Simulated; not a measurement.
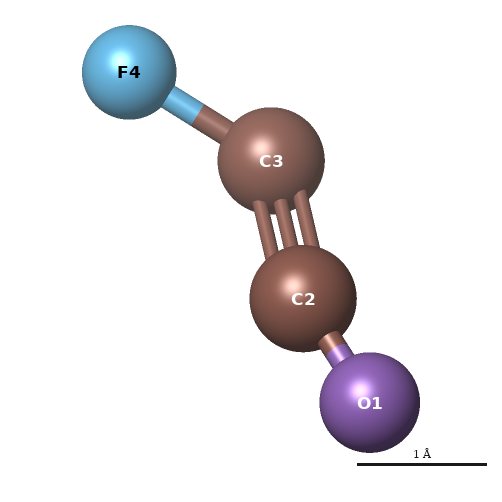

Source: calculation with the program.

The view is orthographic, and the bar gives the scale. The species is neutral and a spin doublet. Geometry: moved along internal coordinates away from the minimum.

Give an XYZ file in the frame of the picture: x to the right, y up, z towards the viewer, origin at the mean of the atomic positions.

```xyz
4
C2FO
O    0.79  -1.32   0.69
C    0.27  -0.51   0.28
C    0.02   0.57  -0.48
F   -1.08   1.26  -0.49
```

Time and hardware: the run behind this (4 atoms in its input) needed 3.4 s on 2 threads (processor not recorded). The program was a development build.
